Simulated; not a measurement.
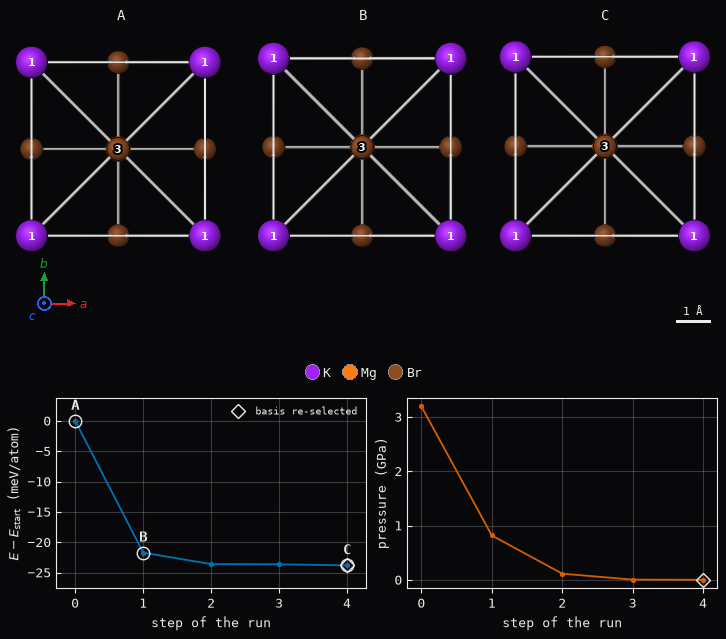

Frames of a relaxation of crystalline KMgBr3 (built on the cubic perovskite type), marked on the history of the run. Style: ball-and-stick. Shown: the cell of the calculation, along the c axis.

Theory: DFT, PBEsol, plane waves, PAW. (plane-wave cutoff 420 eV; k-point mesh 4 × 4 × 4; occupations fermi dirac; smearing width 0.03 eV; no spin polarisation; cell and atoms relaxed; force threshold 0.01 eV/Å; at most 120 steps)

> What happens along the run?

Over 3 accepted moves (4 points after the start) the energy falls by 23.8 meV per atom. All forces vanish by symmetry, so only the cell relaxes. Pressure: 3.19 GPa at the start and 0.00 GPa at the end. The SCF was repeated once at an unchanged geometry on a basis and grid sized afresh for the cell, which shifted the energy by 0.2 meV per atom at most. The atoms keep their places relative to the cell (all moves are under 0.005 Å). Cell: a = b = c 5.110 → 5.270 Å (+3.1 %). Volume +9.7 %. Near-neighbour distances that change, for instance: Br–K 3.613 → 3.727 Å, Br–Mg 2.555 → 2.635 Å. The space group stays Pm-3m (No. 221). Cost: 3.6 s on 2 threads of AMD EPYC 7R13 Processor (Zen 3) (shared host), peak memory 0.53 GiB. From step 0 to 1: volume +6.8 %, energy −21.7 meV per atom. From step 1 to 4: volume +2.8 %, energy −2.1 meV per atom.

| step | E − E(0), meV/atom | pressure, GPa | volume, Å³/atom | note |
| --- | --- | --- | --- | --- |
| 0 | 0.00 | 3.19 | 26.680 |  |
| 1 | -21.71 | 0.82 | 28.487 |  |
| 2 | -23.60 | 0.11 | 29.166 |  |
| 3 | -23.64 | 0.01 | 29.280 |  |
| 4 | -23.81 | 0.00 | 29.280 | same geometry, new basis |
